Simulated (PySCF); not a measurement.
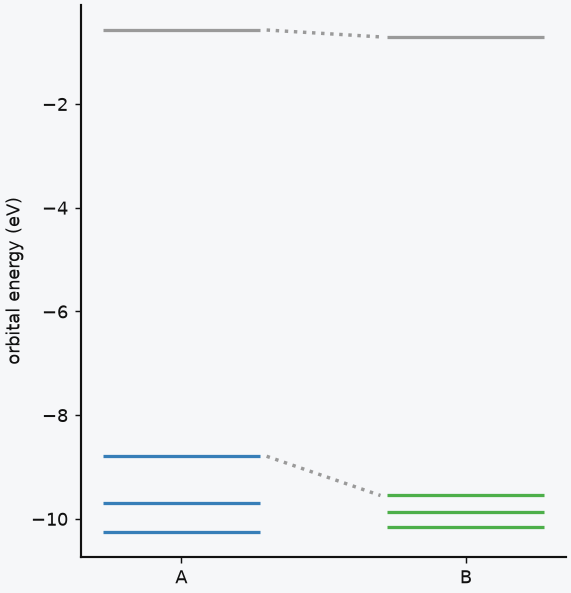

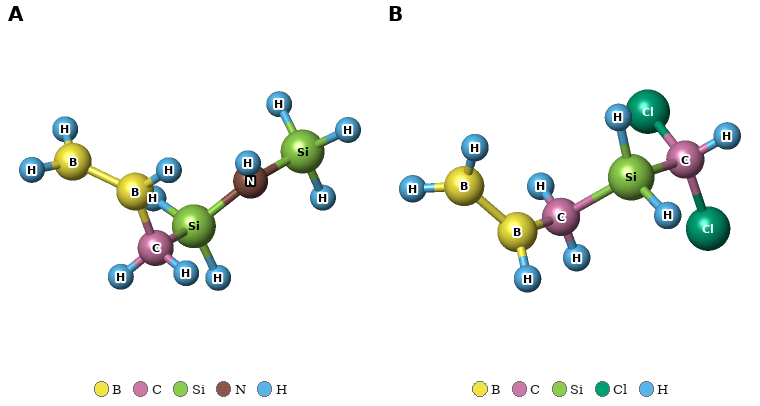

Related molecules: A is CH₁₁B₂NSi₂, SMILES BBC[SiH2]N[SiH3]; B is C₂H₈B₂Cl₂Si, SMILES BBC[SiH2]C(Cl)Cl. Frontier orbital energies, CAM-B3LYP/def2-SVPD, PySCF 2.14.0, at a GFN2-xTB geometry (no frequency check); drawn are at most three filled levels and, in grey, the LUMO with any level within 0.03 eV of it; dotted lines join the HOMOs and the LUMOs.

### What does the change do to the frontier levels?

From A to B the HOMO falls by 0.76 eV and the LUMO falls by 0.13 eV, so the separation goes from 8.22 to 8.84 eV.

Limits of at least one run: one conformer of a flexible molecule; the tight-binding geometry is rougher than a DFT one and adds to the error.

Of two timed runs behind this (TDDFT CAM-B3LYP/def2-SVPD; inputs of 15 to 17 atoms), the shorter took 77 s of wall time and the longer 94 s, on one thread of Arm Neoverse N1. The hosts were shared with other jobs, which can slow a run.
